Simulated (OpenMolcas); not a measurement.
# CASPT2[IPEA 0](14,11)/ANO-S-VDZP (ipea shift 0 Eh, pt2 variant SS) run of H3NO (hydroxylamine)

Aim: a single-point energy of H3NO (hydroxylamine). 

The calculation is run with OpenMolcas 26.06.

## 1. The structure to begin with

H3NO: 5 atoms, total charge 0, spin state singlet. As SMILES, `NO`. Geometry: relaxed at PBE0-D4/def2-TZVP. This is one conformer, not always the lowest.

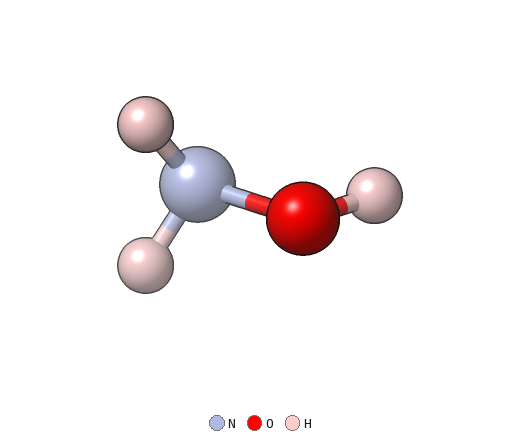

Viewed from a chosen angle; nitrogen light blue, oxygen red, hydrogen pink.

## 2. A single-point energy at CASPT2[IPEA 0](14,11)/ANO-S-VDZP (ipea shift 0 Eh, pt2 variant SS)

Contents of struct.xyz:

```xyz
5

N     -0.165120    -0.361290    -0.321170
O      0.364460     0.666040     0.508060
H     -0.162690    -1.190020     0.266770
H     -1.141650    -0.109840    -0.446210
H      1.105010     0.995100    -0.007440
```

Contents of step3.input:

```
* H3NO CASPT2
&GATEWAY
Coord
struct.xyz
Basis
ANO-S-VDZP
Group
NoSym
&SEWARD
&RASSCF
FileOrb
$CurrDir/step2.RasOrb
Spin
1
Nactel
14 0 0
Inactive
2
Ras2
11
OrbListing
Nothing
&CASPT2
IPEA
0
Imaginary
0.2
```

Command:

```sh
$ export MOLCAS_MEM=1860
$ pymolcas step3.input > step3.log
```

Output:

```text
--- Start Module: gateway ---

                                              &GATEWAY

                       available to each process: 1.9 GB of memory, 1 thread

++    Symmetry information:
      ---------------------

                    Character Table for C1

                             E
                    a        1  x, y, xy, Rz, z, xz, Ry, yz, Rx, I
--

++    Basis set information:
      ----------------------

      Basis set label: N.ANO-S...3S2P1D.

      Electronic valence basis set:
      ------------------
      Associated Effective Charge   7.000000 au
      Associated Actual Charge      7.000000 au
      Nuclear Model: Point charge

      Shell  nPrim  nBasis  Cartesian Spherical Contaminant
         s      10       3        X
         p       6       2        X
         d       3       1                 X

      Basis set label: O.ANO-S...3S2P1D.

      Electronic valence basis set:
      ------------------
      Associated Effective Charge   8.000000 au
      Associated Actual Charge      8.000000 au
      Nuclear Model: Point charge

      Shell  nPrim  nBasis  Cartesian Spherical Contaminant
         s      10       3        X
         p       6       2        X
         d       3       1                 X

      Basis set label: H.ANO-S...2S1P.

      Electronic valence basis set:
      ------------------
      Associated Effective Charge   1.000000 au
      Associated Actual Charge      1.000000 au
      Nuclear Model: Point charge

      Shell  nPrim  nBasis  Cartesian Spherical Contaminant
         s       7       2        X
         p       3       1        X
--

++    Molecular structure info:
      -------------------------

                    ************************************************
                    **** Cartesian Coordinates / bohr, angstrom ****
                    ************************************************

     Center  Label                x              y              z                     x              y              z
        1      N1              -0.312032      -0.682739      -0.606923             -0.165120      -0.361290      -0.321170
        2      O2               0.688730       1.258633       0.960094              0.364460       0.666040       0.508060
        3      H3              -0.307440      -2.248812       0.504122             -0.162690      -1.190020       0.266770
        4      H4              -2.157406      -0.207568      -0.843215             -1.141650      -0.109840      -0.446210
        5      H5               2.088166       1.880466      -0.014060              1.105010       0.995100      -0.007440

                    ***************************************
                    *    InterNuclear Distances / bohr    *
                    ***************************************

               1 N1            2 O2            3 H3            4 H4            5 H5
    1 N1       0.000000
    2 O2       2.688121        0.000000
    3 H3       1.920163        3.674566        0.000000
    4 H4       1.920163        3.674528        3.066655        0.000000
    5 H5       3.561244        1.814959        4.801914        4.803360        0.000000

                    *******************************************
                    *    InterNuclear Distances / angstrom    *
                    *******************************************

               1 N1            2 O2            3 H3            4 H4            5 H5
    1 N1       0.000000
    2 O2       1.422492        0.000000
    3 H3       1.016107        1.944497        0.000000
    4 H4       1.016107        1.944476        1.622804        0.000000
    5 H5       1.884529        0.960435        2.541064        2.541829        0.000000

                    **************************************
                    *    Valence Bond Angles / degree    *
                    **************************************
                          Atom centers                 Phi
                      2 O2       1 N1       3 H3       104.53
                      2 O2       1 N1       4 H4       104.53
                      3 H3       1 N1       4 H4       105.98
                      1 N1       2 O2       5 H5       102.80

           ***************************************************************
           *              Valence Dihedral Angles / degree               *
           ***************************************************************
                    Atom centers                       Phi1     Phi2     Theta
           3 H3       1 N1       2 O2       5 H5        104.53   102.80   124.35
           4 H4       1 N1       2 O2       5 H5        104.53   102.80  -124.50
--

            Nuclear Potential Energy             39.59366638 au

--- Stop Module: gateway /rc=_RC_ALL_IS_WELL_ ---

--- Start Module: seward ---

                                              &SEWARD

                       available to each process: 1.9 GB of memory, 1 thread

               SEWARD will generate:
                  Multipole Moment integrals up to order  2
                  Kinetic Energy integrals
                  Nuclear Attraction integrals (point charge)
                  One-Electron Hamiltonian integrals
                  Velocity integrals
                  Orbital angular momentum around (  0.1898   0.3026   0.1969 )
                  Velocity quadrupole around (  0.1898   0.3026   0.1969 )
                  Two-Electron Repulsion integrals

                   Integrals are discarded if absolute value <: 1.00E-14
                   Integral cutoff threshold is set to       <: 1.00E-16

            Nuclear Potential Energy             39.59366638 au

[... 27 lines left out ...]
      Nuclear repulsion energy =   39.59366638
[... 68 lines left out ...]
                                         RASSCF iterations: Energy and convergence statistics
[... 11 lines left out ...]
      Convergence after  7 iterations
[... 7 lines left out ...]
      Note: transformation to natural orbitals
[... 2 lines left out ...]
      printout of CI-coefficients larger than  0.05 for root  1
      energy=    -131.137321
      conf/sym  11111111111     Coeff  Weight
[... 6 lines left out ...]
      Natural orbitals and occupation numbers for root  1
[... 4 lines left out ...]
      *                                                    Final results                                                     *
[... 2 lines left out ...]
++    Final optimization conditions:
[... 3 lines left out ...]
      RASSCF energy for state  1                   -131.13732088
[... 9 lines left out ...]
      Final state energy(ies):
[... 2 lines left out ...]
::    RASSCF root number  1 Total energy:   -131.13732088
      Von Neumann Entropy (Root   1) =  0.42252
[... 28 lines left out ...]
      Dipole Moment (debye):
[... 11 lines left out ...]
      LoProp population analysis for root number:  1
      -----------------------------------------------

++    LoProp analysis:
      ----------------

++    Static properties:
      ------------------

      LoProp Charges per center

                   N1       O2       H3       H4       H5
      Nuclear      7.0000   8.0000   1.0000   1.0000   1.0000
      Electronic  -7.3346  -8.4374  -0.7781  -0.7781  -0.6718

      Total       -0.3346  -0.4374   0.2219   0.2219   0.3282
--

      Natural Bond Order analysis for root number:  1

++    Natural Bond Order analysis
      ---------------------------
      Based on LoProp computed density
      -------------------------------------------------------------------------------------
      Atom A       Atom B       Bond Order
      -------------------------------------------------------------------------------------
      NBO located      0.996 non-bonded electrons on atom N1
      NBO located      0.998 non-bonded electrons on atom O2
      The remaining    8.004 electrons are to be considered as diffuse
--

--

      Average orbitals are written to the RASORB file
      Natural orbitals for root   1 are written to the RASORB.1 file
      Spin density orbitals for root   1 are written to the SPDORB.1 file

--- Stop Module: rasscf /rc=_RC_ALL_IS_WELL_ ---
--- Module rasscf spent 6 seconds ---

--- Start Module: caspt2 ---

                                              &CASPT2

                       available to each process: 1.9 GB of memory, 1 thread

++    Wave function specifications:
      -----------------------------

      Number of closed shell electrons           0
      Number of electrons in active shells      14
      Max number of holes in RAS1 space          0
      Max number of electrons in RAS3 space      0
      Number of inactive orbitals                0
      Number of active orbitals                 11
      Number of secondary orbitals              30
      Spin quantum number                      0.0
      State symmetry                             1
      Number of CSFs                         32670
      Number of CASSCF root(s) available         1
      CASPT2 state passed to geometry opt.       1
      A file JOBMIX will be created
      This is a CASSCF or RASSCF reference function
--

++    Orbital specifications:
      -----------------------

      Symmetry species                           1
                                                 a
      Frozen orbitals                            2
      Inactive orbitals                          0
      Active orbitals                           11
      Secondary orbitals                        30
      Deleted orbitals                           0
      Number of basis functions                 43
--

++    CASPT2 specifications:
      ----------------------

      Type of calculation                        SS-CASPT2
      Fock operator                              state-specific
      IPEA shift                                 0.00
      Real shift                                 0.00
      Imaginary shift                            0.20
      The input orbitals will be transformed to quasi-canonical
--

--------------------------------------------------------------------------------
 Estimated memory requirements:
  POLY3 :                  6886574
  RHS:                     1219668
  SIGMA :                   409720
  PRPCTL:                        0
 Available workspace:    232377585

++ CASPT2 computation for group   1

********************************************************************************
 Multi-State initialization phase begins for group   1
--------------------------------------------------------------------------------
********************************************************************************
 Compute H0 matrices for state    1
--------------------------------------------------------------------------------
--------------------------------------------------------------------------------
 H0 matrices have been computed.

********************************************************************************
  CASPT2 EQUATION SOLUTION
--------------------------------------------------------------------------------

  Total nr of CASPT2 parameters:
   Before reduction:       94545
   After  reduction:       94215

 Variance of |WF0>:       1.0606678813

 The contributions to the second order correlation energy in atomic units.
-----------------------------------------------------------------------------------------------------------------------------
  IT.      VJTU        VJTI        ATVX        AIVX        VJAI        BVAT        BJAT        BJAI        TOTAL       RNORM
-----------------------------------------------------------------------------------------------------------------------------
   1     0.000000    0.000000   -0.104806    0.000000    0.000000   -0.145954    0.000000    0.000000   -0.250760    0.015128
   2     0.000000    0.000000   -0.107127    0.000000    0.000000   -0.146252    0.000000    0.000000   -0.253380    0.001752
   3     0.000000    0.000000   -0.107161    0.000000    0.000000   -0.146241    0.000000    0.000000   -0.253403    0.000267
   4     0.000000    0.000000   -0.107143    0.000000    0.000000   -0.146237    0.000000    0.000000   -0.253379    0.000036
   5     0.000000    0.000000   -0.107142    0.000000    0.000000   -0.146237    0.000000    0.000000   -0.253379    0.000006
-----------------------------------------------------------------------------------------------------------------------------

  FINAL CASPT2 RESULT:

      Reference energy:        -131.1373208849
      E2 (Non-variational):      -0.2533792256
      Shift correction:          -0.0009241998
      E2 (Variational):          -0.2543034255
      Total energy:            -131.3916243103
      Residual norm:              0.0000009314
      Reference weight:           0.93344

      Contributions to the CASPT2 correlation energy
      Active & Virtual Only:         -0.2533792256
      One Inactive Excited:           0.0000000000
      Two Inactive Excited:           0.0000000000

++ Denominators, etc.
--------------------------------------------------------------------------------------------------------------
 Report on small energy denominators, large coefficients, and large energy contributions.
CASE  SYMM ACTIVE-MIX  NON-ACTIVE INDICES          DENOMINATOR     RHS VALUE       COEFFICIENT     CONTRIBUTION
ATVX     1  Mu1.0016  Se1.019                       2.14180985      0.08674747     -0.03944783     -0.00342200
ATVX     1  Mu1.0077  Se1.019                       2.46018785     -0.07379719      0.03001055     -0.00221469
BVATP    1  Mu1.0003  Se1.019 Se1.019               2.22310253     -0.06719288      0.02881535     -0.00193619
--

   (Skipping property calculation,
    use PROP keyword to activate)
--

  Total CASPT2 energies:
::    CASPT2 Root  1     Total energy:   -131.39162431

  A NEW JOBIPH FILE NAMED 'JOBMIX' IS PREPARED.
********************************************************************************
--- Stop Module: caspt2 /rc=_RC_ALL_IS_WELL_ ---
--- Module caspt2 spent 11 seconds ---

.##################.
.# Happy landing! #.
.##################.

    Timing: Wall=19.32 User=18.58 System=0.72
```

Run time: 20 s. Hardware: 1 thread of Arm Neoverse V1, shared host; peak memory 0.38 GiB.

## 3. Results

Level: CASPT2[IPEA 0](14,11)/ANO-S-VDZP (ipea shift 0 Eh, pt2 variant SS), 2 core orbitals frozen.

```
                      quantity          value
                  total energy  -131.39162 Eh
dipole moment (CASSCF density)         0.59 D
```
